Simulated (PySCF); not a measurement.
**C4H6O (SMILES C1=CCOC1): levels of theory compared**

We compute a comparison of 6 runs (HF/3-21G, HF/def2-SVP, B3LYP/6-31G*, PBE0/def2-SVP, MP2/cc-pVDZ, CCSD(T)/6-31+G*) of C4H6O. 

The results are computed with PySCF 2.14.0.

1 further run of the same task is left out (set aside as unsound or not needed).

## Step 1: The molecule

C4H6O has 11 atoms, charge 0, and is taken as a singlet. SMILES: `C1=CCOC1`. The shape is that of a PBE0-D4/def2-TZVP optimisation. This is one conformer, not always the lowest.

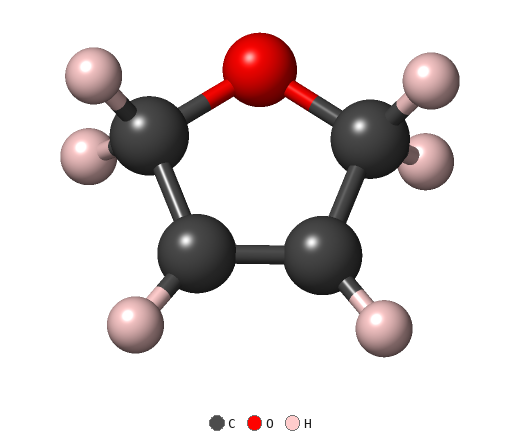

Viewed from a chosen angle; carbon dark grey, oxygen red, hydrogen pink.

## Step 2: Energy and forces at HF/3-21G (run 1)

Input file calc.py:

```python
from pyscf import gto

mol = gto.M(
    atom='''
C     -0.692190     0.810220    -0.313300
C     -0.773390     0.087710     0.792420
C      0.350430    -0.893240     0.834580
O      1.088760    -0.662530    -0.352970
C      0.493210     0.377260    -1.109790
H     -1.364890     1.599520    -0.622030
H     -1.525560     0.169840     1.565930
H     -0.004480    -1.933580     0.858000
H      0.998480    -0.749030     1.710800
H      1.216560     1.191520    -1.259010
H      0.213070     0.002290    -2.104640
''',
    charge=0,
    basis='3-21g',
    verbose=3,
    max_memory=1860,
)

hf = mol.RHF()
hf.conv_tol = 1e-10
hf.kernel()
if not hf.converged:
    hf = hf.newton().run(hf.mo_coeff, hf.mo_occ)

e_tot = hf.e_tot
print('E(%s) = %.9f' % ('HF', e_tot))
grad = hf.nuc_grad_method().kernel()
dip = hf.dip_moment()
pop, q = hf.mulliken_pop()
```

Run with:

```
$ OMP_NUM_THREADS=1 python calc.py
```

Standard output:

```text
converged SCF energy = -228.505650541411
[... 9 lines left out ...]
Dipole moment(X, Y, Z, Debye): -1.79885,  1.09214,  0.58155
[... 69 lines left out ...]
charge of   10H =      0.20904
```

It took 5.1 s on 1 thread of Intel Xeon at 2.50GHz (Skylake/Cascade Lake), shared host; peak memory 0.13 GiB.

## Step 3: Energy and forces at HF/def2-SVP (run 2)

Input file mol.xyz:

```xyz
11

C     -0.692190     0.810220    -0.313300
C     -0.773390     0.087710     0.792420
C      0.350430    -0.893240     0.834580
O      1.088760    -0.662530    -0.352970
C      0.493210     0.377260    -1.109790
H     -1.364890     1.599520    -0.622030
H     -1.525560     0.169840     1.565930
H     -0.004480    -1.933580     0.858000
H      0.998480    -0.749030     1.710800
H      1.216560     1.191520    -1.259010
H      0.213070     0.002290    -2.104640
```

Input file calc.py:

```python
from pyscf import gto, scf

mol = gto.M(
    atom='mol.xyz',
    verbose=4,
    max_memory=1860,
    basis='def2-svp',
)

hf = scf.RHF(mol)
hf.conv_tol = 1e-10
hf.kernel()
if not hf.converged:
    hf = hf.newton().run(hf.mo_coeff, hf.mo_occ)

etot = hf.e_tot
print('E(%s) = %.9f' % ('HF', etot))
grad = hf.nuc_grad_method().kernel()
dip = hf.dip_moment()
pop, q = hf.mulliken_pop()
```

Run with:

```
$ OMP_NUM_THREADS=1 python calc.py
```

Standard output:

```text
PySCF version 2.14.0

[... 65 lines left out ...]
converged SCF energy = -229.615075120175
[... 12 lines left out ...]
Dipole moment(X, Y, Z, Debye): -1.60012,  0.97139,  0.51724
[... 112 lines left out ...]
charge of   10H =      0.03034
```

It took 20 s on 1 thread of Intel Xeon at 2.50GHz (Skylake/Cascade Lake), shared host; peak memory 0.21 GiB.

Runs 3 to 5 aren't shown in full; the table further down has their settings and results.

## Step 4: A single-point energy at CCSD(T)/6-31+G(d) (spherical functions) (run 6)

Input file input.py:

```python
from pyscf import gto, scf, cc

mol = gto.M(
    atom='''
C     -1.308050     1.531094    -0.592051
C     -1.461495     0.165748     1.497457
C      0.662217    -1.687979     1.577128
O      2.057458    -1.252000    -0.667017
C      0.932032     0.712918    -2.097199
H     -2.579268     3.022655    -1.175466
H     -2.882891     0.320951     2.959179
H     -0.008466    -3.653937     1.621385
H      1.886854    -1.415462     3.232943
H      2.298965     2.251646    -2.379184
H      0.402644     0.004327    -3.977193
''',
    max_memory=1860,
    verbose=3,
    unit='bohr',
    basis='6-31+g*',
)

mf = scf.RHF(mol)
mf.conv_tol = 1e-10
mf.kernel()
if not mf.converged:
    mf = mf.newton().run(mf.mo_coeff, mf.mo_occ)

mycc = cc.CCSD(mf, frozen=5)
mycc.kernel()
e_t = mycc.ccsd_t()
energy = mycc.e_tot + e_t
print('E = %.10f Eh' % energy)
mf.analyze()
```

Run with:

```
$ OMP_NUM_THREADS=1 python input.py
```

Standard output:

```text
converged SCF energy = -229.791660413395
[... 9 lines left out ...]
MO #6   energy= -1.38549433430815  occ= 2
[... 11 lines left out ...]
MO #18  energy= -0.437780811960379 occ= 2
[... 11 lines left out ...]
MO #30  energy= 0.162034808284496  occ= 0
[... 11 lines left out ...]
MO #42  energy= 0.392684294541635  occ= 0
[... 11 lines left out ...]
MO #54  energy= 0.880130768751642  occ= 0
[... 11 lines left out ...]
MO #66  energy= 1.20840825574051   occ= 0
[... 11 lines left out ...]
MO #78  energy= 1.82162385549853   occ= 0
[... 11 lines left out ...]
MO #90  energy= 2.55650997227503   occ= 0
[... 11 lines left out ...]
MO #102 energy= 3.40535029110087   occ= 0
[... 12 lines left out ...]
Dipole moment(X, Y, Z, Debye): -1.61143,  0.97779,  0.52060
```

Run time: 88 s. Hardware: 1 thread of Intel Xeon at 2.50GHz (Skylake/Cascade Lake), shared host; peak memory 0.76 GiB.

## Step 5: All runs side by side

| run | level | Cartesian functions | integration grid | energy (Eh) | dipole moment (D) of the reference | HOMO energy (eV) | LUMO energy (eV) | wall time |
| --- | --- | --- | --- | --- | --- | --- | --- | --- |
| 1 | HF/3-21G | no | – | -228.505651 | 2.18 | -9.49 | 4.79 | 5.1 s |
| 2 | HF/def2-SVP | no | – | -229.615075 | 1.94 | -9.62 | 4.53 | 20 s |
| 3 | B3LYP/6-31G* (Cartesian functions) | yes | 5 | -231.215377 | 1.69 | -6.25 | 0.56 | 63 s |
| 4 | PBE0/def2-SVP | no | 5 | -230.779470 | 1.67 | -6.63 | 0.46 | 87 s |
| 5 | MP2/cc-pVDZ | no | – | -230.519433 | 1.82 | -9.51 | 4.67 | 42 s |
| 6 | CCSD(T)/6-31+G* (spherical functions) | no | – | -230.540134 | 1.96 | -9.58 | 2.16 | 88 s |

## Step 6: Results

| quantity | value |
| --- | --- |
| run 6: total energy | -230.54013 Eh |
| run 6: dipole moment (Hartree–Fock density) | 1.96 D |
| run 6: HOMO energy (Hartree–Fock orbitals) | -9.58 eV |
| run 6: LUMO energy (Hartree–Fock orbitals) | 2.16 eV |
| run 6: HOMO–LUMO gap (Hartree–Fock orbitals) | 11.75 eV |
| run 6: correlation energy (5 core orbitals frozen) | -748.5 mEh |
| run 6: (T) correction | -24.67 mEh |
| run 6: T1 diagnostic | 0.012 |

Over runs 1, 2, 3, 4 the dipole moment (its size) runs from 1.67 D (PBE0/def2-SVP) to 2.18 D (HF/3-21G). The two ends differ in method and basis. Over runs 1, 2, 3, 4 the HOMO–LUMO gap runs from 6.81 eV (B3LYP/6-31G*) to 14.28 eV (HF/3-21G). Totals of different functionals can't be ranked against each other. All runs together took 5.1 min, the longest 88 s.
